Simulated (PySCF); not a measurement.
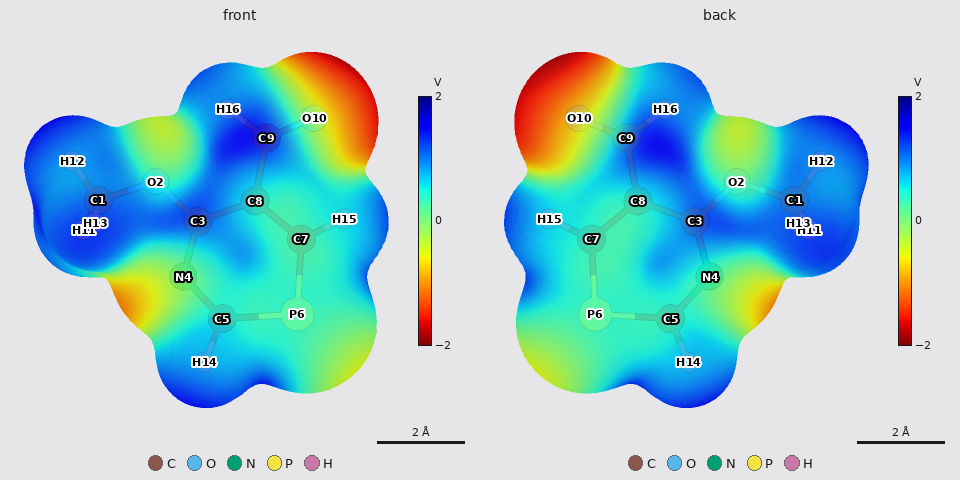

*C₆H₆NO₂P (SMILES COc1ncpcc1C=O). The electrostatic potential painted on the density surface at 0.004 e/bohr³, seen from the front and from behind; the colour scale runs from red (negative) to blue (positive).*

Geometry: PBE0-D3(BJ)/def2-SVP.

All numbers below come from B3LYP/def2-SVPD, SCF density, gas phase in PySCF 2.14.0.

```csv
atom,x (Å),y (Å),z (Å)
C,-2.0732,-1.1447,-0.9986
O,-0.8425,-1.1713,-0.3006
C,-0.1998,-0.0222,-0.1056
N,-0.7505,1.0873,-0.5685
C,-0.1737,2.2696,-0.4150
P,1.3407,2.6719,0.3668
C,1.7730,1.0530,0.8381
C,1.0324,-0.0941,0.5919
C,1.5577,-1.4004,1.0757
O,2.6004,-1.5110,1.6714
H,-2.8152,-0.5296,-0.4691
H,-2.4083,-2.1874,-1.0499
H,-1.9439,-0.7341,-2.0105
H,-0.7388,3.1097,-0.8449
H,2.7109,0.8877,1.3830
H,0.9194,-2.2842,0.8518
```

Q: Which sites attract a positive test charge, and which a negative one?

A: A positive charge is drawn to the negative regions and a negative charge to the positive ones. The most negative region (about −1.8 V, or −42 kcal/mol for a unit charge) lies over O10, the most positive (about +1.5 V, or +35 kcal/mol for a unit charge) over C1, C9, H12 and H14. O10 is a likely acceptor of a hydrogen bond.

Q: How polar is the molecule by this calculation?

A: Its dipole moment is 3.46 D.

The TDDFT B3LYP/def2-SVPD run behind this (16 atoms in its input) took 6.1 min of wall time on one thread of Arm Neoverse V1, with a peak memory of 1.1 GiB. The host was shared with other jobs, which can slow a run.
